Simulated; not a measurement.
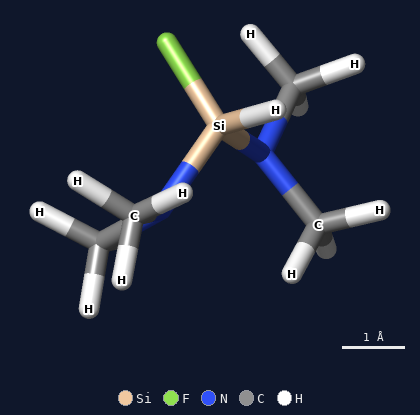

The structure as given in the input (stick view, seen at a tilt). Bond lengths as drawn: C–H 1.10 to 1.11 Å, C–N 1.48 Å, F–Si 1.63 Å, H–Si 1.45 Å and N–Si 1.74 to 1.76 Å.

**Molecular dynamics, with input and output: C4H13FN2Si (part 1 of 4)**

- system: C4H13FN2Si
- method: RKS PBE0/STO-3G

It belongs to a series of runs on one base structure; here: dynamics from the start.

Input file:
```yaml
crystal:
  periodic: [false, false, false]
  atoms:
    - { symbol: Si, position_ang: [0.1057, -0.194599, -0.032892] }
    - { symbol: F, position_ang: [0.189243, -0.338772, 1.591932] }
    - { symbol: "N", position_ang: [1.639679, -0.06156, -0.843022] }
    - { symbol: C, position_ang: [2.585312, -1.193315, -0.747654] }
    - { symbol: H, position_ang: [2.012564, -2.133974, -0.727734] }
    - { symbol: H, position_ang: [3.254294, -1.211088, -1.625906] }
    - { symbol: H, position_ang: [3.22729, -1.158308, 0.155994] }
    - { symbol: C, position_ang: [2.327323, 1.244012, -0.886082] }
    - { symbol: H, position_ang: [3.019212, 1.282513, -1.745829] }
    - { symbol: H, position_ang: [1.586942, 2.050177, -1.00876] }
    - { symbol: H, position_ang: [2.923371, 1.464212, 0.023584] }
    - { symbol: H, position_ang: [-0.626905, 1.01639, -0.363543] }
    - { symbol: "N", position_ang: [-0.588235, -1.713965, -0.584609] }
    - { symbol: C, position_ang: [-1.686814, -2.272122, 0.237567] }
    - { symbol: H, position_ang: [-1.440318, -2.140651, 1.303383] }
    - { symbol: H, position_ang: [-2.672142, -1.797059, 0.050455] }
    - { symbol: H, position_ang: [-1.800236, -3.351876, 0.038885] }
    - { symbol: C, position_ang: [-0.879209, -1.816873, -2.03302] }
    - { symbol: H, position_ang: [-1.799028, -1.279042, -2.343489] }
    - { symbol: H, position_ang: [-0.032082, -1.403048, -2.602547] }
    - { symbol: H, position_ang: [-1.00496, -2.875053, -2.320012] }
basis:
  gaussian: { orbitals: STO-3G }
hamiltonian:
  xc: pbe0
md:
  timestep: 0.25
  n_steps: 241
  ensemble: nvt_langevin
  temperature: 100.0
  initial_velocities: maxwell_boltzmann
  seed: 110391
  friction: 0.001
  masses: [{ species: H, mass: 2.014 }]
```

Run on 1 thread of Intel Xeon (Granite Rapids), 32 GiB of memory available, shared host.

Launched with:
```bash
dft run input.yaml --threads 1 --pin off --max-ram 2048MiB --backend cpu --events-out ev --progress --plain --runs-dir out
```

What the program printed:
```
Engine: dft, x86_64-unknown-linux-gnu
Functional definition: PBE0
  parameter a = 0.25
  parameter kappa = 0.804
  parameter beta = 0.06672455060314922
  exchange = (1 - a)*pbe_x(kappa = kappa, mu = beta*pi^2/3) + a*exact_x
  correlation = pbe_c(beta = beta)
857 factors; integrals over basis functions are off by at most 1.4e-5 eV
mean field evaluation 1: about -17698.9896 eV, gradient 2.7e1 eV
mean field evaluation 2: about -17699.7396 eV, gradient 2.4e1 eV
mean field evaluation 4: about -17701.4725 eV, gradient 4.4e-1 eV
mean field evaluation 8: about -17701.4075 eV, gradient 7.6e-3 eV
mean field -17701.40746959 eV, -650.5147260624 hartree, gradient 3.2e-5 eV, S^2 0.000000; 0 other end points of the search recorded, 0 dependent functions left out
the calculation of the forces begins
reference -17701.40749392 eV, -650.5147269565 hartree; 37, 37 occupied and 20, 20 virtual orbitals, 857 factors
md step     0: t =     0.00 fs  T =    95.2 K  F+E_penalty+E_count = -17701.40746959 eV  E_kin = 0.258520 eV  (21 SCF iters)
these checks for a lower state are left out or cut short: starts, cluster_reference, orbital_swaps, neighbouring_geometries, increment
857 factors; integrals over basis functions are off by at most 1.4e-5 eV
mean field evaluation 16: about -17701.4065 eV, gradient 1.0e-4 eV
mean field -17701.40648012 eV, -650.5146897003 hartree, gradient 1.7e-5 eV, S^2 0.000000; 0 other end points of the search recorded, 0 dependent functions left out
the calculation of the forces begins
reference -17701.40650446 eV, -650.5146905945 hartree; 37, 37 occupied and 20, 20 virtual orbitals, 857 factors
md step     1: t =     0.25 fs  T =    94.4 K  F+E_penalty+E_count = -17701.40648012 eV  E_kin = 0.256329 eV  (20 SCF iters)
[... from here on the SCF iterations and repeated set-up lines of each step are left out, up to the last step ...]
md step     2: t =     0.50 fs  T =    93.0 K  F+E_penalty+E_count = -17701.40356476 eV  E_kin = 0.252321 eV  (20 SCF iters)
md step     3: t =     0.75 fs  T =    90.8 K  F+E_penalty+E_count = -17701.39886912 eV  E_kin = 0.246408 eV  (20 SCF iters)
md step     4: t =     1.00 fs  T =    88.1 K  F+E_penalty+E_count = -17701.39258705 eV  E_kin = 0.239232 eV  (20 SCF iters)
md step     5: t =     1.25 fs  T =    85.1 K  F+E_penalty+E_count = -17701.38494167 eV  E_kin = 0.230883 eV  (20 SCF iters)
md step     6: t =     1.50 fs  T =    82.6 K  F+E_penalty+E_count = -17701.37617625 eV  E_kin = 0.224156 eV  (20 SCF iters)
md step     7: t =     1.75 fs  T =    78.6 K  F+E_penalty+E_count = -17701.36664114 eV  E_kin = 0.213227 eV  (20 SCF iters)
md step     8: t =     2.00 fs  T =    75.3 K  F+E_penalty+E_count = -17701.35668336 eV  E_kin = 0.204385 eV  (20 SCF iters)
md step     9: t =     2.25 fs  T =    71.6 K  F+E_penalty+E_count = -17701.34661277 eV  E_kin = 0.194341 eV  (20 SCF iters)
md step    10: t =     2.50 fs  T =    67.9 K  F+E_penalty+E_count = -17701.33677139 eV  E_kin = 0.184229 eV  (20 SCF iters)
md step    11: t =     2.75 fs  T =    64.0 K  F+E_penalty+E_count = -17701.32746501 eV  E_kin = 0.173697 eV  (20 SCF iters)
md step    12: t =     3.00 fs  T =    61.2 K  F+E_penalty+E_count = -17701.31893507 eV  E_kin = 0.166129 eV  (20 SCF iters)
md step    13: t =     3.25 fs  T =    58.4 K  F+E_penalty+E_count = -17701.31143045 eV  E_kin = 0.158474 eV  (20 SCF iters)
md step    14: t =     3.50 fs  T =    56.1 K  F+E_penalty+E_count = -17701.30506907 eV  E_kin = 0.152365 eV  (20 SCF iters)
md step    15: t =     3.75 fs  T =    55.2 K  F+E_penalty+E_count = -17701.29987940 eV  E_kin = 0.149724 eV  (20 SCF iters)
md step    16: t =     4.00 fs  T =    53.4 K  F+E_penalty+E_count = -17701.29588738 eV  E_kin = 0.144990 eV  (20 SCF iters)
md step    17: t =     4.25 fs  T =    52.1 K  F+E_penalty+E_count = -17701.29304627 eV  E_kin = 0.141348 eV  (20 SCF iters)
md step    18: t =     4.50 fs  T =    51.3 K  F+E_penalty+E_count = -17701.29128998 eV  E_kin = 0.139121 eV  (20 SCF iters)
md step    19: t =     4.75 fs  T =    50.8 K  F+E_penalty+E_count = -17701.29044169 eV  E_kin = 0.137971 eV  (20 SCF iters)
md step    20: t =     5.00 fs  T =    51.0 K  F+E_penalty+E_count = -17701.29022649 eV  E_kin = 0.138498 eV  (23 SCF iters)
md step    21: t =     5.25 fs  T =    51.5 K  F+E_penalty+E_count = -17701.29044533 eV  E_kin = 0.139667 eV  (20 SCF iters)
md step    22: t =     5.50 fs  T =    52.3 K  F+E_penalty+E_count = -17701.29090484 eV  E_kin = 0.141845 eV  (20 SCF iters)
md step    23: t =     5.75 fs  T =    52.6 K  F+E_penalty+E_count = -17701.29136942 eV  E_kin = 0.142899 eV  (20 SCF iters)
md step    24: t =     6.00 fs  T =    52.4 K  F+E_penalty+E_count = -17701.29163078 eV  E_kin = 0.142250 eV  (20 SCF iters)
md step    25: t =     6.25 fs  T =    52.7 K  F+E_penalty+E_count = -17701.29146514 eV  E_kin = 0.143151 eV  (20 SCF iters)
md step    26: t =     6.50 fs  T =    52.0 K  F+E_penalty+E_count = -17701.29067448 eV  E_kin = 0.141069 eV  (20 SCF iters)
md step    27: t =     6.75 fs  T =    51.3 K  F+E_penalty+E_count = -17701.28917961 eV  E_kin = 0.139124 eV  (20 SCF iters)
md step    28: t =     7.00 fs  T =    50.2 K  F+E_penalty+E_count = -17701.28693798 eV  E_kin = 0.136269 eV  (20 SCF iters)
md step    29: t =     7.25 fs  T =    48.7 K  F+E_penalty+E_count = -17701.28388920 eV  E_kin = 0.132128 eV  (20 SCF iters)
md step    30: t =     7.50 fs  T =    47.4 K  F+E_penalty+E_count = -17701.28007919 eV  E_kin = 0.128650 eV  (20 SCF iters)
md step    31: t =     7.75 fs  T =    45.4 K  F+E_penalty+E_count = -17701.27560184 eV  E_kin = 0.123112 eV  (20 SCF iters)
md step    32: t =     8.00 fs  T =    43.6 K  F+E_penalty+E_count = -17701.27055796 eV  E_kin = 0.118378 eV  (20 SCF iters)
md step    33: t =     8.25 fs  T =    42.4 K  F+E_penalty+E_count = -17701.26514923 eV  E_kin = 0.115224 eV  (19 SCF iters)
md step    34: t =     8.50 fs  T =    40.6 K  F+E_penalty+E_count = -17701.25959073 eV  E_kin = 0.110317 eV  (19 SCF iters)
md step    35: t =     8.75 fs  T =    38.6 K  F+E_penalty+E_count = -17701.25415230 eV  E_kin = 0.104789 eV  (19 SCF iters)
md step    36: t =     9.00 fs  T =    36.8 K  F+E_penalty+E_count = -17701.24914339 eV  E_kin = 0.099823 eV  (19 SCF iters)
md step    37: t =     9.25 fs  T =    35.4 K  F+E_penalty+E_count = -17701.24482052 eV  E_kin = 0.095961 eV  (19 SCF iters)
md step    38: t =     9.50 fs  T =    33.6 K  F+E_penalty+E_count = -17701.24142117 eV  E_kin = 0.091149 eV  (19 SCF iters)
md step    39: t =     9.75 fs  T =    32.9 K  F+E_penalty+E_count = -17701.23912153 eV  E_kin = 0.089206 eV  (19 SCF iters)
md step    40: t =    10.00 fs  T =    32.8 K  F+E_penalty+E_count = -17701.23806460 eV  E_kin = 0.088901 eV  (19 SCF iters)
md step    41: t =    10.25 fs  T =    32.8 K  F+E_penalty+E_count = -17701.23829267 eV  E_kin = 0.088950 eV  (19 SCF iters)
md step    42: t =    10.50 fs  T =    33.3 K  F+E_penalty+E_count = -17701.23985991 eV  E_kin = 0.090359 eV  (19 SCF iters)
md step    43: t =    10.75 fs  T =    34.2 K  F+E_penalty+E_count = -17701.24288787 eV  E_kin = 0.092789 eV  (19 SCF iters)
md step    44: t =    11.00 fs  T =    35.7 K  F+E_penalty+E_count = -17701.24732381 eV  E_kin = 0.097021 eV  (23 SCF iters)
md step    45: t =    11.25 fs  T =    37.8 K  F+E_penalty+E_count = -17701.25306493 eV  E_kin = 0.102556 eV  (18 SCF iters)
md step    46: t =    11.50 fs  T =    40.3 K  F+E_penalty+E_count = -17701.26008264 eV  E_kin = 0.109512 eV  (19 SCF iters)
md step    47: t =    11.75 fs  T =    42.8 K  F+E_penalty+E_count = -17701.26810748 eV  E_kin = 0.116065 eV  (19 SCF iters)
md step    48: t =    12.00 fs  T =    45.2 K  F+E_penalty+E_count = -17701.27676222 eV  E_kin = 0.122794 eV  (19 SCF iters)
md step    49: t =    12.25 fs  T =    49.1 K  F+E_penalty+E_count = -17701.28578326 eV  E_kin = 0.133209 eV  (19 SCF iters)
md step    50: t =    12.50 fs  T =    52.3 K  F+E_penalty+E_count = -17701.29484992 eV  E_kin = 0.141976 eV  (19 SCF iters)
md step    51: t =    12.75 fs  T =    55.8 K  F+E_penalty+E_count = -17701.30363886 eV  E_kin = 0.151433 eV  (20 SCF iters)
md step    52: t =    13.00 fs  T =    59.5 K  F+E_penalty+E_count = -17701.31186824 eV  E_kin = 0.161472 eV  (20 SCF iters)
md step    53: t =    13.25 fs  T =    61.7 K  F+E_penalty+E_count = -17701.31919329 eV  E_kin = 0.167395 eV  (20 SCF iters)
md step    54: t =    13.50 fs  T =    65.0 K  F+E_penalty+E_count = -17701.32540769 eV  E_kin = 0.176478 eV  (20 SCF iters)
md step    55: t =    13.75 fs  T =    67.0 K  F+E_penalty+E_count = -17701.33039497 eV  E_kin = 0.181923 eV  (20 SCF iters)
md step    56: t =    14.00 fs  T =    68.5 K  F+E_penalty+E_count = -17701.33403517 eV  E_kin = 0.185943 eV  (20 SCF iters)
md step    57: t =    14.25 fs  T =    69.0 K  F+E_penalty+E_count = -17701.33626111 eV  E_kin = 0.187197 eV  (20 SCF iters)
md step    58: t =    14.50 fs  T =    70.2 K  F+E_penalty+E_count = -17701.33706854 eV  E_kin = 0.190670 eV  (20 SCF iters)
md step    59: t =    14.75 fs  T =    70.3 K  F+E_penalty+E_count = -17701.33653415 eV  E_kin = 0.190796 eV  (20 SCF iters)
md step    60: t =    15.00 fs  T =    70.4 K  F+E_penalty+E_count = -17701.33478085 eV  E_kin = 0.191091 eV  (20 SCF iters)
md step    61: t =    15.25 fs  T =    68.9 K  F+E_penalty+E_count = -17701.33194293 eV  E_kin = 0.187060 eV  (20 SCF iters)
md step    62: t =    15.50 fs  T =    67.4 K  F+E_penalty+E_count = -17701.32825287 eV  E_kin = 0.182910 eV  (20 SCF iters)
md step    63: t =    15.75 fs  T =    66.4 K  F+E_penalty+E_count = -17701.32395679 eV  E_kin = 0.180371 eV  (20 SCF iters)
md step    64: t =    16.00 fs  T =    64.9 K  F+E_penalty+E_count = -17701.31933136 eV  E_kin = 0.176185 eV  (20 SCF iters)
md step    65: t =    16.25 fs  T =    63.5 K  F+E_penalty+E_count = -17701.31471193 eV  E_kin = 0.172352 eV  (20 SCF iters)
md step    66: t =    16.50 fs  T =    61.5 K  F+E_penalty+E_count = -17701.31040119 eV  E_kin = 0.166840 eV  (20 SCF iters)
md step    67: t =    16.75 fs  T =    59.3 K  F+E_penalty+E_count = -17701.30665543 eV  E_kin = 0.160979 eV  (20 SCF iters)
md step    68: t =    17.00 fs  T =    58.2 K  F+E_penalty+E_count = -17701.30367308 eV  E_kin = 0.157960 eV  (22 SCF iters)
md step    69: t =    17.25 fs  T =    58.2 K  F+E_penalty+E_count = -17701.30154842 eV  E_kin = 0.157899 eV  (20 SCF iters)
md step    70: t =    17.50 fs  T =    57.7 K  F+E_penalty+E_count = -17701.30031081 eV  E_kin = 0.156490 eV  (20 SCF iters)
md step    71: t =    17.75 fs  T =    57.5 K  F+E_penalty+E_count = -17701.30002045 eV  E_kin = 0.156194 eV  (20 SCF iters)
md step    72: t =    18.00 fs  T =    57.4 K  F+E_penalty+E_count = -17701.30063883 eV  E_kin = 0.155824 eV  (20 SCF iters)
md step    73: t =    18.25 fs  T =    57.8 K  F+E_penalty+E_count = -17701.30209199 eV  E_kin = 0.156817 eV  (20 SCF iters)
md step    74: t =    18.50 fs  T =    58.1 K  F+E_penalty+E_count = -17701.30420580 eV  E_kin = 0.157650 eV  (20 SCF iters)
md step    75: t =    18.75 fs  T =    58.9 K  F+E_penalty+E_count = -17701.30680688 eV  E_kin = 0.159763 eV  (20 SCF iters)
md step    76: t =    19.00 fs  T =    59.9 K  F+E_penalty+E_count = -17701.30974609 eV  E_kin = 0.162507 eV  (20 SCF iters)
md step    77: t =    19.25 fs  T =    61.1 K  F+E_penalty+E_count = -17701.31288584 eV  E_kin = 0.165785 eV  (20 SCF iters)
md step    78: t =    19.50 fs  T =    62.2 K  F+E_penalty+E_count = -17701.31596914 eV  E_kin = 0.168781 eV  (20 SCF iters)
md step    79: t =    19.75 fs  T =    63.3 K  F+E_penalty+E_count = -17701.31865311 eV  E_kin = 0.171867 eV  (20 SCF iters)
md step    80: t =    20.00 fs  T =    63.3 K  F+E_penalty+E_count = -17701.32073997 eV  E_kin = 0.171898 eV  (20 SCF iters)
md step    81: t =    20.25 fs  T =    64.5 K  F+E_penalty+E_count = -17701.32205746 eV  E_kin = 0.175003 eV  (20 SCF iters)
md step    82: t =    20.50 fs  T =    64.8 K  F+E_penalty+E_count = -17701.32243273 eV  E_kin = 0.175915 eV  (20 SCF iters)
md step    83: t =    20.75 fs  T =    64.0 K  F+E_penalty+E_count = -17701.32179822 eV  E_kin = 0.173736 eV  (20 SCF iters)
md step    84: t =    21.00 fs  T =    63.4 K  F+E_penalty+E_count = -17701.32015442 eV  E_kin = 0.171984 eV  (20 SCF iters)
md step    85: t =    21.25 fs  T =    63.3 K  F+E_penalty+E_count = -17701.31741884 eV  E_kin = 0.171795 eV  (20 SCF iters)
md step    86: t =    21.50 fs  T =    62.1 K  F+E_penalty+E_count = -17701.31356703 eV  E_kin = 0.168622 eV  (20 SCF iters)
md step    87: t =    21.75 fs  T =    60.1 K  F+E_penalty+E_count = -17701.30873155 eV  E_kin = 0.163108 eV  (20 SCF iters)
md step    88: t =    22.00 fs  T =    57.5 K  F+E_penalty+E_count = -17701.30305482 eV  E_kin = 0.156041 eV  (20 SCF iters)
md step    89: t =    22.25 fs  T =    54.7 K  F+E_penalty+E_count = -17701.29667454 eV  E_kin = 0.148436 eV  (20 SCF iters)
md step    90: t =    22.50 fs  T =    52.0 K  F+E_penalty+E_count = -17701.28984307 eV  E_kin = 0.141158 eV  (23 SCF iters)
md step    91: t =    22.75 fs  T =    49.4 K  F+E_penalty+E_count = -17701.28280337 eV  E_kin = 0.133992 eV  (20 SCF iters)
md step    92: t =    23.00 fs  T =    47.3 K  F+E_penalty+E_count = -17701.27579171 eV  E_kin = 0.128474 eV  (20 SCF iters)
md step    93: t =    23.25 fs  T =    44.7 K  F+E_penalty+E_count = -17701.26907607 eV  E_kin = 0.121232 eV  (20 SCF iters)
md step    94: t =    23.50 fs  T =    41.7 K  F+E_penalty+E_count = -17701.26286249 eV  E_kin = 0.113159 eV  (20 SCF iters)
md step    95: t =    23.75 fs  T =    39.3 K  F+E_penalty+E_count = -17701.25740978 eV  E_kin = 0.106661 eV  (20 SCF iters)
md step    96: t =    24.00 fs  T =    38.0 K  F+E_penalty+E_count = -17701.25296965 eV  E_kin = 0.103133 eV  (20 SCF iters)
md step    97: t =    24.25 fs  T =    36.8 K  F+E_penalty+E_count = -17701.24968432 eV  E_kin = 0.099946 eV  (20 SCF iters)
md step    98: t =    24.50 fs  T =    36.3 K  F+E_penalty+E_count = -17701.24765166 eV  E_kin = 0.098458 eV  (20 SCF iters)
md step    99: t =    24.75 fs  T =    36.0 K  F+E_penalty+E_count = -17701.24681733 eV  E_kin = 0.097737 eV  (19 SCF iters)
md step   100: t =    25.00 fs  T =    36.6 K  F+E_penalty+E_count = -17701.24708574 eV  E_kin = 0.099375 eV  (19 SCF iters)
md step   101: t =    25.25 fs  T =    37.2 K  F+E_penalty+E_count = -17701.24839353 eV  E_kin = 0.100937 eV  (17 SCF iters)
md step   102: t =    25.50 fs  T =    38.0 K  F+E_penalty+E_count = -17701.25074508 eV  E_kin = 0.103031 eV  (17 SCF iters)
md step   103: t =    25.75 fs  T =    39.2 K  F+E_penalty+E_count = -17701.25407127 eV  E_kin = 0.106360 eV  (17 SCF iters)
md step   104: t =    26.00 fs  T =    40.9 K  F+E_penalty+E_count = -17701.25808483 eV  E_kin = 0.111099 eV  (17 SCF iters)
md step   105: t =    26.25 fs  T =    42.8 K  F+E_penalty+E_count = -17701.26254224 eV  E_kin = 0.116280 eV  (17 SCF iters)
md step   106: t =    26.50 fs  T =    44.9 K  F+E_penalty+E_count = -17701.26717110 eV  E_kin = 0.121904 eV  (17 SCF iters)
md step   107: t =    26.75 fs  T =    46.7 K  F+E_penalty+E_count = -17701.27169863 eV  E_kin = 0.126759 eV  (17 SCF iters)
md step   108: t =    27.00 fs  T =    47.4 K  F+E_penalty+E_count = -17701.27586498 eV  E_kin = 0.128762 eV  (17 SCF iters)
md step   109: t =    27.25 fs  T =    48.7 K  F+E_penalty+E_count = -17701.27944644 eV  E_kin = 0.132326 eV  (17 SCF iters)
md step   110: t =    27.50 fs  T =    49.5 K  F+E_penalty+E_count = -17701.28225774 eV  E_kin = 0.134263 eV  (19 SCF iters)
md step   111: t =    27.75 fs  T =    50.2 K  F+E_penalty+E_count = -17701.28411684 eV  E_kin = 0.136390 eV  (19 SCF iters)
md step   112: t =    28.00 fs  T =    50.6 K  F+E_penalty+E_count = -17701.28495805 eV  E_kin = 0.137360 eV  (20 SCF iters)
md step   113: t =    28.25 fs  T =    50.6 K  F+E_penalty+E_count = -17701.28476903 eV  E_kin = 0.137471 eV  (20 SCF iters)
md step   114: t =    28.50 fs  T =    50.4 K  F+E_penalty+E_count = -17701.28355671 eV  E_kin = 0.136824 eV  (20 SCF iters)
md step   115: t =    28.75 fs  T =    49.2 K  F+E_penalty+E_count = -17701.28142216 eV  E_kin = 0.133649 eV  (23 SCF iters)
md step   116: t =    29.00 fs  T =    48.1 K  F+E_penalty+E_count = -17701.27847532 eV  E_kin = 0.130505 eV  (20 SCF iters)
md step   117: t =    29.25 fs  T =    46.9 K  F+E_penalty+E_count = -17701.27481711 eV  E_kin = 0.127224 eV  (20 SCF iters)
md step   118: t =    29.50 fs  T =    45.9 K  F+E_penalty+E_count = -17701.27062583 eV  E_kin = 0.124506 eV  (20 SCF iters)
md step   119: t =    29.75 fs  T =    44.6 K  F+E_penalty+E_count = -17701.26610092 eV  E_kin = 0.120966 eV  (20 SCF iters)
md step   120: t =    30.00 fs  T =    43.1 K  F+E_penalty+E_count = -17701.26155434 eV  E_kin = 0.117033 eV  (19 SCF iters)
md step   121: t =    30.25 fs  T =    41.3 K  F+E_penalty+E_count = -17701.25737550 eV  E_kin = 0.112075 eV  (19 SCF iters)
md step   122: t =    30.50 fs  T =    39.7 K  F+E_penalty+E_count = -17701.25387428 eV  E_kin = 0.107761 eV  (19 SCF iters)
md step   123: t =    30.75 fs  T =    38.7 K  F+E_penalty+E_count = -17701.25117875 eV  E_kin = 0.105003 eV  (19 SCF iters)
md step   124: t =    31.00 fs  T =    38.0 K  F+E_penalty+E_count = -17701.24944400 eV  E_kin = 0.103045 eV  (19 SCF iters)
md step   125: t =    31.25 fs  T =    38.4 K  F+E_penalty+E_count = -17701.24887969 eV  E_kin = 0.104336 eV  (19 SCF iters)
md step   126: t =    31.50 fs  T =    38.6 K  F+E_penalty+E_count = -17701.24955672 eV  E_kin = 0.104663 eV  (19 SCF iters)
```

Time and hardware: the PBE0/STO-3G dynamics run behind this (21 atoms in its input) took 14 min of wall time on one thread of Intel Xeon 6975P-C (Granite Rapids). The machine was shared with other jobs. The program was a development build.
